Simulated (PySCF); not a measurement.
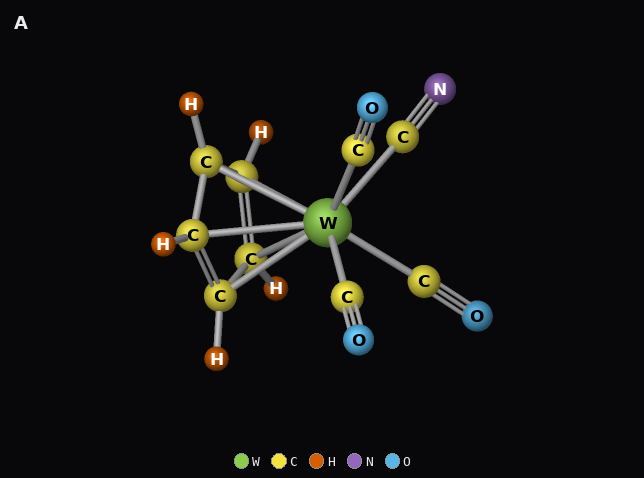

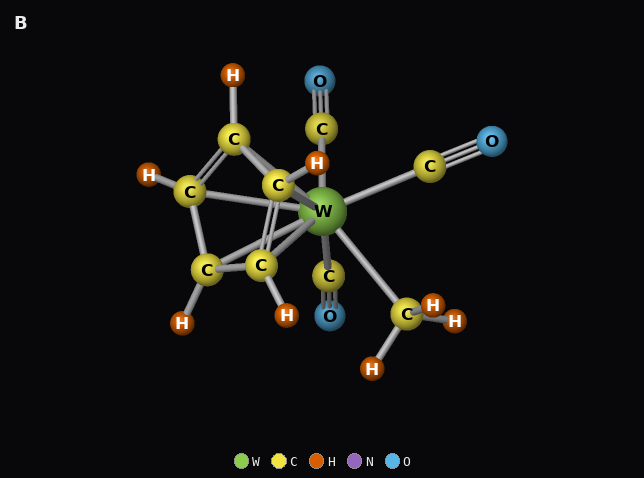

Two related species, optimised with PBE0-D3(BJ)/def2-SVP; properties computed with PySCF 2.14.0. Both: charge 0, singlet.

> Identify both.

A is WCp(CN)(CO)3, B is WCpMe(CO)3.

Compare them. With B3LYP/def2-SVPD, core potentials on W: dipole moment (D), HOMO–LUMO gap (eV), HOMO energy (Kohn–Sham orbital) (eV), lowest vertical singlet excitation (eV), mean static polarisability (bohr³). With PBE0-D3(BJ)/def2-SVP: mean W–C length (Å).

| quantity | A | B |
| --- | --- | --- |
| dipole moment (D) | 7.27 | 4.47 |
| HOMO–LUMO gap (eV) | 4.47 | 4.52 |
| HOMO energy (Kohn–Sham orbital) (eV) | −6.76 | −6.19 |
| lowest vertical singlet excitation (eV) | 3.39 | 3.36 |
| mean static polarisability (bohr³) | 152.4 | 152.2 |
| mean W–C length (Å) | 2.215 | 2.232 |

Each is one conformer, and no frequency run is at hand to confirm it as a minimum.

Wall times with 19 to 21 atoms in the input: TDDFT B3LYP/def2-SVPD (2 runs), 72 s to 1.9 min each; PBE0-D3(BJ)/def2-SVP geometry optimisation (2 runs), 6.3 to 7.3 min each. They ran on 2 threads of AMD EPYC 9R45 or Intel Xeon Platinum 8488C. Each time covers all that its run computed. The hosts were shared with other jobs.
